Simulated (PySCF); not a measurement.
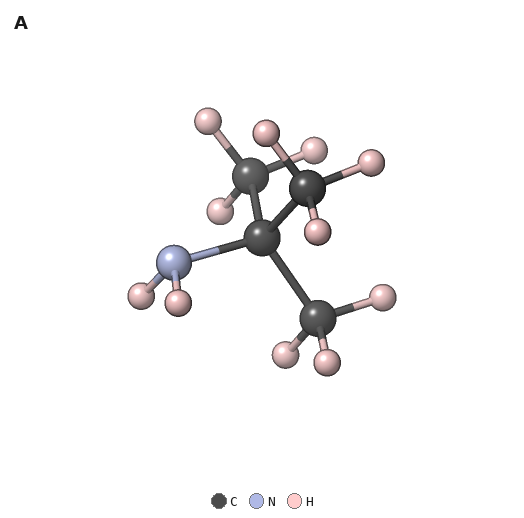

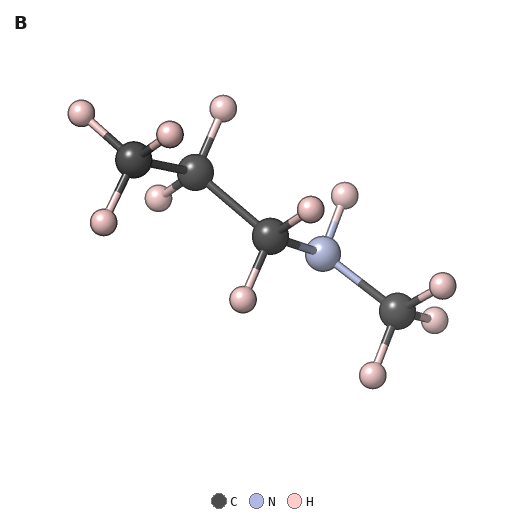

2 stationary structures of one formula. Geometries: GFN2-xTB. Electronic energies: PBE0/pcSseg-1 (PySCF 2.14.0), without zero-point energy. No frequency run is at hand to confirm each as a minimum. Each is one conformer, not always the lowest.

### Are they conformers, stereoisomers or constitutional isomers?

They are constitutional isomers of C4H11N: A `CC(C)(C)N`, B `CCCNC`.

### Rank them by energy, lowest first.

A is lowest; B lies 9.8 kcal/mol above it.

Of two timed runs behind this (PBE0/pcSseg-1 NMR shielding), the shorter took 9.5 s of wall time and the longer 14 s, on one thread of Intel Xeon at 2.3 GHz (where recorded). Some shared hosts.
